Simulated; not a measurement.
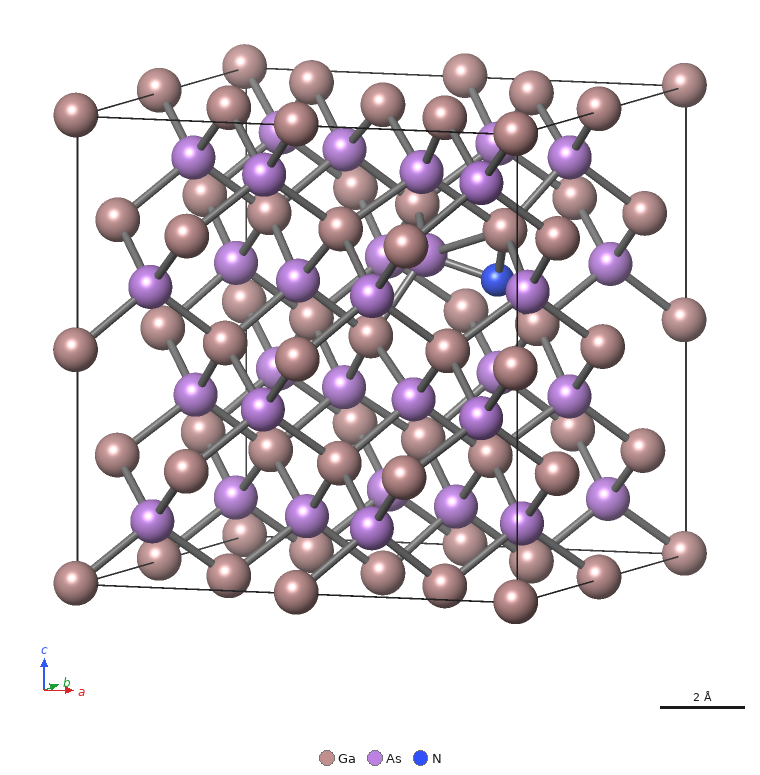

Figure 1. The structure (ball-and-stick view of the cell of the calculation, seen slightly off an axis). An atom can appear more than once, as a periodic image.

**Ga₃₂As₃₂N (charge −1): single-point calculation**

The run: single-point calculation of Ga₃₂As₃₂N (defect cell, 65 atoms in the cell, total charge −1). Method and program: DFT, r2SCAN, PAW, plane waves.

**Input file**
```yaml
crystal:
  lattice:
    - [11.320000, 0.000000, 0.000000]
    - [0.000000, 11.320000, 0.000000]
    - [0.000000, 0.000000, 11.320000]
  atoms:
    - { symbol: Ga, position: [0.996995, 0.998697, 0.002424] }
    - { symbol: Ga, position: [0.995725, 0.999768, 0.501077] }
    - { symbol: Ga, position: [0.995550, 0.496136, 0.003980] }
    - { symbol: Ga, position: [0.003934, 0.495709, 0.496508] }
    - { symbol: Ga, position: [0.497556, 0.000004, 0.002873] }
    - { symbol: Ga, position: [0.500628, 0.997994, 0.501065] }
    - { symbol: Ga, position: [0.503281, 0.498692, 0.992742] }
    - { symbol: Ga, position: [0.477141, 0.495216, 0.498277] }
    - { symbol: Ga, position: [0.248539, 0.249211, 0.002312] }
    - { symbol: Ga, position: [0.243459, 0.240787, 0.500277] }
    - { symbol: Ga, position: [0.245709, 0.746715, 0.004433] }
    - { symbol: Ga, position: [0.244293, 0.750021, 0.500790] }
    - { symbol: Ga, position: [0.740606, 0.246827, 0.000518] }
    - { symbol: Ga, position: [0.745749, 0.250608, 0.502433] }
    - { symbol: Ga, position: [0.744661, 0.749628, 0.001638] }
    - { symbol: Ga, position: [0.763176, 0.736121, 0.510655] }
    - { symbol: Ga, position: [0.248135, 0.998434, 0.251414] }
    - { symbol: Ga, position: [0.246914, 0.004358, 0.753307] }
    - { symbol: Ga, position: [0.248914, 0.496516, 0.245784] }
    - { symbol: Ga, position: [0.244912, 0.497652, 0.751983] }
    - { symbol: Ga, position: [0.745789, 0.991803, 0.258435] }
    - { symbol: Ga, position: [0.747220, 0.999395, 0.751982] }
    - { symbol: Ga, position: [0.747346, 0.499304, 0.252893] }
    - { symbol: Ga, position: [0.774686, 0.514410, 0.733991] }
    - { symbol: Ga, position: [0.995318, 0.248216, 0.250336] }
    - { symbol: Ga, position: [0.997615, 0.245127, 0.753289] }
    - { symbol: Ga, position: [0.998767, 0.747914, 0.248041] }
    - { symbol: Ga, position: [0.000557, 0.753589, 0.754084] }
    - { symbol: Ga, position: [0.499214, 0.250543, 0.252885] }
    - { symbol: Ga, position: [0.500095, 0.256081, 0.752446] }
    - { symbol: Ga, position: [0.498843, 0.749399, 0.252791] }
    - { symbol: Ga, position: [0.481510, 0.759550, 0.752815] }
    - { symbol: As, position: [0.122668, 0.123763, 0.126808] }
    - { symbol: As, position: [0.119011, 0.121505, 0.627536] }
    - { symbol: As, position: [0.121545, 0.621758, 0.125938] }
    - { symbol: As, position: [0.121135, 0.624213, 0.626914] }
    - { symbol: As, position: [0.623139, 0.120109, 0.132225] }
    - { symbol: As, position: [0.621833, 0.125235, 0.627766] }
    - { symbol: As, position: [0.621628, 0.623019, 0.126343] }
    - { symbol: As, position: [0.378122, 0.374567, 0.121988] }
    - { symbol: As, position: [0.361313, 0.365598, 0.625232] }
    - { symbol: As, position: [0.372915, 0.873141, 0.126832] }
    - { symbol: As, position: [0.365234, 0.882192, 0.623221] }
    - { symbol: As, position: [0.868380, 0.371028, 0.126287] }
    - { symbol: As, position: [0.882252, 0.368510, 0.621924] }
    - { symbol: As, position: [0.871203, 0.873409, 0.126638] }
    - { symbol: As, position: [0.875353, 0.877136, 0.628380] }
    - { symbol: As, position: [0.374541, 0.122201, 0.375617] }
    - { symbol: As, position: [0.375643, 0.127469, 0.876758] }
    - { symbol: As, position: [0.365964, 0.626254, 0.370831] }
    - { symbol: As, position: [0.367758, 0.624273, 0.878933] }
    - { symbol: As, position: [0.870127, 0.124244, 0.376669] }
    - { symbol: As, position: [0.871077, 0.122780, 0.879124] }
    - { symbol: As, position: [0.880290, 0.621286, 0.372184] }
    - { symbol: As, position: [0.877961, 0.628830, 0.881874] }
    - { symbol: As, position: [0.126723, 0.369758, 0.371924] }
    - { symbol: As, position: [0.120718, 0.372340, 0.877928] }
    - { symbol: As, position: [0.120151, 0.874985, 0.374948] }
    - { symbol: As, position: [0.126080, 0.876306, 0.879497] }
    - { symbol: As, position: [0.619162, 0.378469, 0.380719] }
    - { symbol: As, position: [0.636088, 0.381846, 0.866629] }
    - { symbol: As, position: [0.626942, 0.861757, 0.387665] }
    - { symbol: As, position: [0.619545, 0.874137, 0.875332] }
    - { symbol: As, position: [0.565720, 0.588490, 0.665424] }
    - { symbol: N, position: [0.718101, 0.618237, 0.614872] }
  symmetry: { detect: false }
kpoints:
  mp_grid: { grid: [1, 1, 1], shift: [0.25, 0.25, 0.25] }
hamiltonian:
  xc: r2scan
total_charge: -1
scf:
  occupations: { method: fermi_dirac, width: 0.01 }
output:
  forces: true
  eigenvalues: true
  populations: true
  charged_corrections: { epsilon: 12.9 }
  eigenstates: { kpoints: [[0.25, 0.25, 0.25]], e_range: [-6.0, 6.0], localisation: true }
  write_density: true
  write_potential: true
  elf: true
  volumetric_format: npy
```

Run on 1 × NVIDIA H100 80GB HBM3, 4 threads of AMD EPYC, 45 GiB of memory available, shared host.

Launched with:
```bash
dft run in.yaml --threads 4 --pin off --max-ram 42750MiB --runs-dir r --events-out ev --progress --plain --backend cuda --devices 0, --max-vram 37GiB
```

**The program's output**
```
Pseudopotentials: kind: paw
Functional definition: r2SCAN
  parameter k0 = 0.174
  parameter k1 = 0.065
  parameter a1 = 4.9479
  exchange = r2scan_x(k0 = k0, k1 = k1, a1 = a1)
  correlation = r2scan_c
Crystal: 65 atoms, lattice volume = 1450.572 Å³
Basis set: ecut = 500 eV, 36785 PW (Γ), exchange–correlation on 360×360×360 points (64 copies of the dense FFT grid, shifted against one another)
Bands: 542, of which v1, the nominal top of the filled ones, is band 451 counted from 1 (450 counted from 0)
Symmetry: 1 space group operations
k-points: 1
Non-local potential: Ga, projectors of the file, l = 0: 2, l = 1: 2, l = 2: 3, l = 3: 1
Non-local potential: As, projectors of the file, l = 0: 2, l = 1: 2, l = 2: 3, l = 3: 1
Non-local potential: N, projectors of the file, l = 0: 2, l = 1: 2, l = 2: 1
PAW form: soft (Blöchl's): semilocal exchange-correlation on the pseudo side does not see the compensation charge
PAW frozen core: Ga, regenerated for the run's functional (the file was generated under x = pbe(κ = 0.804, μ = 0.2195149727645171), c = pbe(β = 0.06672455060314922))
PAW frozen core: As, regenerated for the run's functional (the file was generated under x = pbe(κ = 0.804, μ = 0.2195149727645171), c = pbe(β = 0.06672455060314922))
PAW frozen core: N, regenerated for the run's functional (the file was generated under x = pbe(κ = 0.804, μ = 0.2195149727645171), c = pbe(β = 0.06672455060314922))
PAW one-centre angular grid: Ga, 590 points (default); XC on 160 Gauss nodes
PAW one-centre angular grid: As, 590 points (default); XC on 160 Gauss nodes
PAW one-centre angular grid: N, 302 points (default); XC on 160 Gauss nodes
Initial density: superposition of atomic densities (neutral atoms scaled as one to the charged cell's electrons: chi_scale 0, normalization atom), corrected by the library's trained network
Initial wavefunctions: pseudopotential atomic-orbital guess
Functional: x = r2scan, c = r2scan; τ floored in thin density (d = 2e-4 eV/Å³)
SCF iter   1: F=—  HF=-277357.230089 eV  |F-HF|=—  |Δ(HF+E_count)|=         —  Δρ=5.63e-3  dr2=6.00e-1  dr2_τ=2.83e-1  ethr=1.77e-3  ⟨swp⟩=6.0  Hψ=2099  notcnv=0
preconditioner: auto → Resta (q_TF=auto, 2.521 Å⁻¹)  ε∞=3.4  [insulator: Δε(μ)=1.430 eV  Ē_g=15.144 eV  σ=0.010 eV  W_gap=1.00  n_scr=388 (ndim 8)  ℏωp=23.5 eV  f_vac=0.088  D(μ)=0.00/eV (n_scr^D=0)  ε∞_Penn≈3.4]
SCF iter   2: F=—  HF=-277357.632916 eV  |F-HF|=—  |Δ(HF+E_count)|=   4.03e-1  Δρ=2.86e-3  dr2=1.22e-1  dr2_τ=5.43e-3  ethr=6.66e-5  ⟨swp⟩=3.0  Hψ=1081  notcnv=0  defer=86
SCF iter   3: F=—  HF=-277357.639577 eV  |F-HF|=—  |Δ(HF+E_count)|=   6.66e-3  Δρ=1.85e-3  dr2=4.14e-2  dr2_τ=3.73e-4  ethr=1.35e-5  ⟨swp⟩=3.0  Hψ=753  notcnv=0  defer=86
SCF iter   4: F=—  HF=-277357.649650 eV  |F-HF|=—  |Δ(HF+E_count)|=   1.01e-2  Δρ=2.81e-4  dr2=1.58e-3  dr2_τ=6.45e-5  ethr=4.59e-6  ⟨swp⟩=3.0  Hψ=759  notcnv=0  defer=86
SCF iter   5: F=—  HF=-277357.645100 eV  |F-HF|=—  |Δ(HF+E_count)|=   4.55e-3  Δρ=1.25e-4  dr2=2.66e-4  dr2_τ=4.48e-6  ethr=1.76e-7  ⟨swp⟩=2.0  Hψ=910  notcnv=0  defer=86
SCF iter   6: F=—  HF=-277357.645207 eV  |F-HF|=—  |Δ(HF+E_count)|=   1.06e-4  Δρ=4.67e-5  dr2=4.11e-5  dr2_τ=7.99e-7  ethr=2.95e-8  ⟨swp⟩=2.0  Hψ=907  notcnv=0  defer=86
SCF iter   7: F=—  HF=-277357.648431 eV  |F-HF|=—  |Δ(HF+E_count)|=   3.22e-3  Δρ=1.64e-5  dr2=5.15e-6  dr2_τ=3.08e-7  ethr=4.56e-9  ⟨swp⟩=2.0  Hψ=911  notcnv=0  defer=86
SCF iter   8: F=—  HF=-277357.648432 eV  |F-HF|=—  |Δ(HF+E_count)|=   1.13e-6  Δρ=1.10e-5  dr2=1.83e-6  dr2_τ=1.89e-7  ethr=5.71e-10  ⟨swp⟩=3.0  Hψ=1004  notcnv=0  defer=86
SCF iter   9: F=-277357.648432 eV  HF=-277357.648432 eV  |F-HF|=1.37e-8  |Δ(HF+E_count)|=   3.99e-7  Δρ=1.98e-6  dr2=7.01e-8  dr2_τ=4.12e-9  ethr=1.11e-11  ⟨swp⟩=13.0  Hψ=4696  notcnv=0
SCF 1 converged in 9 iterations: F = -277357.648432 eV  dr2 = 7.01e-8
  greatest PAW one-centre occupation: 0.999 electrons in one spin orbital (limit 2), on the As atom at site 63 (counted from 0), in its partial waves of l = 2
NSCF: frozen V_eff on 1 k-points
SCF converged after 9 iterations
Free energy (F): -277357.648432 eV
Harris-Foulkes:  -277357.648432 eV  (|F-HF|=1.37e-8)
Internal energy: -277357.648432 eV  (E = F + TS)
E sigma→0 (E₀):  -277357.648432 eV
Fermi energy:    8.808797 eV
--- Per-component energies (eV) ---
  E_band       = -10574.558496
  E_kinetic    = 7140.571205
  E_local      = -125676.828900  (includes V_loc(G=0)·N_el)
  E_nonlocal   = -7726.800756
  E_hartree    = 63370.892858
  E_xc         = -4442.993190
  E_vxc        = -4707.028416  (∫ρ·V_xc dr)
  E_paw        = -123389.557715  (= ΣΔE_a)
  E_vpaw       = -6592.748084  (= ΣTr[D̂ρ^β])
  E_aug_tail   = -0.001405  (compensation charges beyond the density's cutoff)
  E_vtau       = 246.503036  (kinetic-family band-sum trace: ∫τ·v_τ [+ j·A + Jᵃ·Aᵃ] dr)
  E_ewald      = -86565.365681
  E_core_change = -67.564848  (= ΣΔE_core)
  E_smearing   = -0.000000  (= −TS)
  E_closure    = 0.000000  (closes the sum)
  E_deformation_potential = -14.175929  (in the stress; not in F)
  Σ components = -277357.648432   (vs F -277357.648432, Δ=0.00e0)
--- Forces (eV/Å), atoms counted from 1 ---
  atom   1  Ga     0.00588542     0.00623285     0.00987091
  atom   2  Ga    -0.00074525    -0.00354750     0.02180551
  atom   3  Ga     0.00806896     0.03349009    -0.00626714
  atom   4  Ga    -0.00128160    -0.00200212     0.00987486
  atom   5  Ga     0.01438694     0.00308369     0.00526957
  atom   6  Ga     0.00304332    -0.00378616     0.01942384
  atom   7  Ga     0.01797609     0.00935166     0.01317974
  atom   8  Ga     0.02640772     0.05164078     0.08084588
  atom   9  Ga     0.01143219     0.01065647    -0.00130956
  atom  10  Ga     0.01022268     0.01761181     0.02985893
  atom  11  Ga     0.01581475    -0.02619785    -0.00066934
  atom  12  Ga     0.00370525     0.00578700    -0.00177213
  atom  13  Ga     0.02845155     0.03934700    -0.00091670
  atom  14  Ga     0.01172230     0.01219010     0.00963487
  atom  15  Ga     0.01112621    -0.01179633    -0.00341745
  atom  16  Ga    -0.00723656    -0.07403133     0.07356795
  atom  17  Ga     0.00820259     0.00172414     0.00268756
  atom  18  Ga     0.00931631    -0.00548970    -0.00727668
  atom  19  Ga     0.01061268     0.02966574     0.00917708
  atom  20  Ga    -0.00282118     0.00277030     0.00779279
  atom  21  Ga     0.02307493     0.01704212    -0.00375386
  atom  22  Ga    -0.00362564    -0.00417250     0.00115727
  atom  23  Ga     0.00197109     0.00635906     0.00932213
  atom  24  Ga    -0.03098137     0.04280223    -0.04217120
  atom  25  Ga     0.00679193     0.00523977     0.00036205
  atom  26  Ga    -0.00157249     0.02674954    -0.00893936
  atom  27  Ga     0.00241790    -0.01073839     0.01940745
  atom  28  Ga    -0.00586523     0.00136732     0.01504089
  atom  29  Ga     0.00248891     0.00637408    -0.00210761
  atom  30  Ga     0.01686266     0.00057398    -0.00884082
  atom  31  Ga     0.00532993    -0.01522516     0.01164631
  atom  32  Ga     0.03585289    -0.10132216    -0.03414770
  atom  33  As    -0.00525217    -0.00702293    -0.00569320
  atom  34  As     0.00077202    -0.00482204    -0.01050525
  atom  35  As    -0.01555282    -0.00833726    -0.00882183
  atom  36  As     0.01425383    -0.00245583    -0.01327467
  atom  37  As    -0.02944794    -0.00555420    -0.02284451
  atom  38  As     0.00342128    -0.00492447    -0.01432573
  atom  39  As     0.00744947     0.00847082    -0.01095646
  atom  40  As    -0.02922884    -0.01477764     0.01337837
  atom  41  As    -0.01920750    -0.02184687    -0.02615719
  atom  42  As    -0.00409515     0.00236448     0.00495975
  atom  43  As     0.00421232    -0.02136444     0.03074898
  atom  44  As     0.00253525    -0.00151722     0.00487678
  atom  45  As    -0.01155193    -0.00025914     0.01079532
  atom  46  As    -0.00616624    -0.00178526     0.00132535
  atom  47  As     0.01410566    -0.00534145    -0.00942726
  atom  48  As    -0.00813435    -0.00590467    -0.01098753
  atom  49  As    -0.01990395    -0.01042206     0.00319558
  atom  50  As    -0.01552768    -0.04374545    -0.00362533
  atom  51  As    -0.08451222     0.04082721     0.05188556
  atom  52  As    -0.00601114    -0.01578083    -0.00260246
  atom  53  As    -0.00664122    -0.00692095    -0.01751121
  atom  54  As    -0.01212012     0.01058473    -0.02561972
  atom  55  As     0.00706272    -0.01632934    -0.02908830
  atom  56  As    -0.02076148    -0.00274998    -0.00094973
  atom  57  As    -0.00519353    -0.00677266     0.00343276
  atom  58  As    -0.00625222    -0.00346161    -0.00743546
  atom  59  As    -0.01565160    -0.00320298    -0.01576234
  atom  60  As     0.01057195    -0.00862765    -0.00793871
  atom  61  As    -0.03258405    -0.09634555     0.07033933
  atom  62  As    -0.04580454     0.01965840    -0.02657300
  atom  63  As    -0.00423810    -0.00537457    -0.01312397
  atom  64  As     0.09899961     0.19145395    -0.19767868
  atom  65  N      0.00338779    -0.01950566     0.05758206
  max |Σ_I F_I| component: 4.67e-5 eV/Å
--- Charged-cell corrections in eV (Makov–Payne, q = -1.000 e, ε = 12.900) ---
  F (periodic)     = -277357.648432  (uncorrected; the corrections below are reported, never added to it)
  E_corr1          = +0.139891  (monopole, q²α_M/2εL)
  F Makov-Payne    = -277357.508541  (F + E_corr1; no measured alignment; for a localised charge, not one spread in a band: unchecked)
--- Band table (eV) ---
  k-point 0: bands = ["-27.9307", "-27.9283", "-27.9227", "-27.9195", "-27.9180", "-27.9179", "-27.9141", "-27.9129", "-27.9120", "-27.9114", ... 332 levels left out ..., "-3.0224", "-2.9191", "-2.8419", "-2.8263", "-2.8186", "-2.7795", "-2.7704", "-2.7621", "-2.7534", "-2.6943", "-1.6737", "0.8846", "1.1635", "1.1811", "1.1874", "1.2026", "1.2143", "1.2408", "1.2524", "1.2614", "1.2821", "1.3211", "1.3433", "1.3581", "1.3898", "1.6363", "1.7441", "1.8219", "1.8908",
      "1.9155", "1.9289", "1.9351", "2.3078", "2.4990", "2.5323", "2.7022", "2.9072", "2.9585", "3.1624", "3.6966", "3.9772", "4.0726", "4.1346", "4.1399", "4.1578", "4.1720", "4.1890", "4.2245", "4.2300", "4.2743", "4.4284", "4.5859", "4.6001", "4.6832", "4.7200", "4.7483", "4.7813", "4.8007", "4.8139", "4.9784", "5.0050", "5.0577", "5.1583", "5.1722", "5.1891", "5.2534", "5.2688", "5.3203", "5.3319",
      "5.3641", "5.4152", "5.4886", "5.5933", "5.6424", "5.7055", "5.7279", "5.7397", "5.7737", "5.8007", "5.8427", "5.8846", "5.9894", "6.0396", "6.0609", "6.0872", "6.1039", "6.1247", "6.1472", "6.1722", "6.1931", "6.2646", "6.3318", "6.3853", "6.4513", "6.6360", "6.6635", "6.7116", "6.7344", "6.7666", "6.7951", "6.8251", "6.8957", "7.0745", "7.1552", "7.1810", "7.5848", "7.6429", "8.0017", "8.1784",
      "9.4392", "9.8326", "9.8793", "9.9979", "10.0409", "10.2456", "10.2793", "10.3244", "10.3567", "10.4221", "10.4457", "10.5007", "10.5808", "10.6095", "10.6383", "10.6864", "10.7167", "10.7491", "10.8360", "10.8920", "10.9465", "11.1089", "11.1571", "11.1767", "11.1813", "11.2256", "11.2794", "11.2865", "11.3233", "11.3287", "11.3504", "11.3706", "11.4156", "11.5087", "11.5616", "11.6075", "11.6721", "11.7031", "11.7688", "11.8411",
      "12.0978", "12.3049", "12.3522", "12.3783", "12.4140", "12.4521", "12.4771", "12.5111", "12.5469", "12.5831", "12.6399", "12.6719", "12.7851", "12.8903", "12.9171", "12.9549", "12.9733", "12.9944", "13.0077", "13.0263", "13.0375", "13.0532", "13.0974", "13.1299", "13.2634", "13.3228", "13.3601", "13.5295", "13.5417", "13.6180", "13.6733", "13.6756", "13.7160", "13.7665", "13.7823", "13.7932", "13.8219", "13.8532", "13.8866", "13.9193",
      "13.9354", "13.9763", "14.0287", "14.0894", "14.1679", "14.2359", "14.2597", "14.3325", "14.4057", "14.4358", "14.4952"]
--- Löwdin populations: 65 sites ---
  site symbol       q [e]
     0     Ga     12.9188
     1     Ga     12.9175
     2     Ga     12.9167
     3     Ga     12.9097
     4     Ga     12.9180
     5     Ga     12.9167
     6     Ga     12.9141
     7     Ga     12.9395
     8     Ga     12.9182
     9     Ga     12.9216
    10     Ga     12.9379
    11     Ga     12.9108
    12     Ga     12.9609
    13     Ga     12.9107
    14     Ga     12.9109
    15     Ga     12.6932
    16     Ga     12.9192
    17     Ga     12.9303
    18     Ga     12.9159
    19     Ga     12.9188
    20     Ga     12.9197
    21     Ga     12.9145
    22     Ga     12.9124
    23     Ga     12.6815
    24     Ga     12.9186
    25     Ga     12.9292
    26     Ga     12.9357
    27     Ga     12.9113
    28     Ga     12.9213
    29     Ga     12.9198
    30     Ga     12.9199
    31     Ga     12.9764
    32     As     15.0610
    33     As     15.0582
    34     As     15.0552
    35     As     15.0612
    36     As     15.0623
    37     As     15.0609
    38     As     15.0609
    39     As     15.0596
    40     As     15.0603
    41     As     15.0603
    42     As     15.0532
    43     As     15.0606
    44     As     15.0589
    45     As     15.0614
    46     As     15.0738
    47     As     15.0583
    48     As     15.0582
    49     As     15.0610
    50     As     15.0532
    51     As     15.0607
    52     As     15.0577
    53     As     15.0582
    54     As     15.0690
    55     As     15.0580
    56     As     15.0578
    57     As     15.0607
    58     As     15.0591
    59     As     15.0479
    60     As     15.0559
    61     As     15.0726
    62     As     15.0568
    63     As     14.7631
    64      N      5.8019
  spilling = 0.001688 (of n_electrons = 902.000000)
```

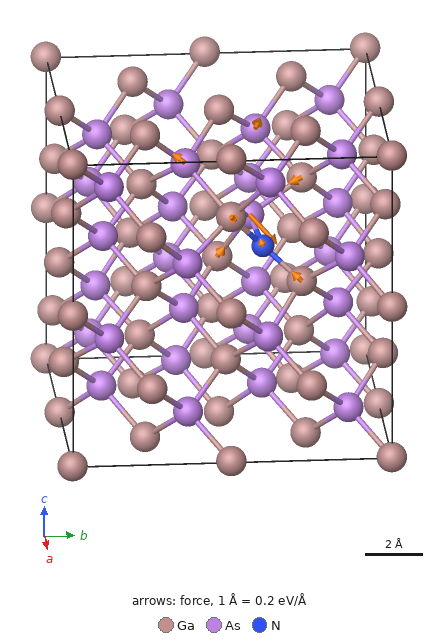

Figure 2. Forces on the atoms as orange arrows (ball-and-stick view of the cell of the calculation, seen at an oblique angle); the smallest are left out. The largest act on As64 (0.29 eV/Å); As61 (0.12 eV/Å); Ga32 (0.11 eV/Å); As51 (0.11 eV/Å), among others. Atoms are counted from 1 in the order of the input and aren't labelled in the picture. 

**Summary**

| quantity | value |
| --- | --- |
| outcome | converged |
| electrons treated | 902 |
| free energy | −277357.6484 eV |
| Fermi energy | 8.809 eV |
| largest force (length of the vector) | 0.292 eV/Å |
| wall time | 12 s (CPU time 25 s) |
| peak memory | 4.1 GiB |

**Notes**

The cell is charged and computed with a neutralising background, so its energy and pressure depend on the cell and aren't those of a real crystal. The k-point mesh is coarse for a cell of this size, so the results may not be converged.
